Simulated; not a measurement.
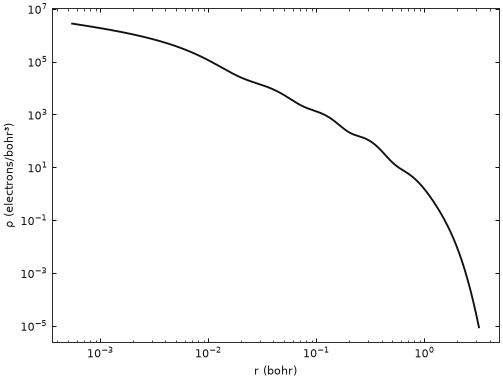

The U¹²⁺ ion in the configuration [Xe] 4f14 5d10 6s2. The calculation used the in-house radial solver at this level: Dirac Kohn-Sham, PBE, spin-unpolarised, spherical densities, point nucleus.

The plot shows the electron density ρ(r) on a logarithmic scale.

> What does the plot show?

The density falls from 2.8×10⁶ electrons/bohr³ at the inner end (r = 0.00055 bohr) to 0.001 at r = 2.41 bohr, a common measure of the size of an atom or ion. The highest occupied orbital, 6s (⟨r⟩ = 1.30 bohr, −205.5 eV), is also the most diffuse and sets the fall-off far out: over the last part drawn ln ρ falls by 6.1 per bohr, against 2√(−2ε) = 7.8 for the pure exponential. The steps in the slope mark the shells; the radial density has its minima at 0.018, 0.074 and 0.21 bohr.

The run behind this took 0.26 s on one thread of Arm Neoverse N1. The host was shared with other jobs, which can slow a run.
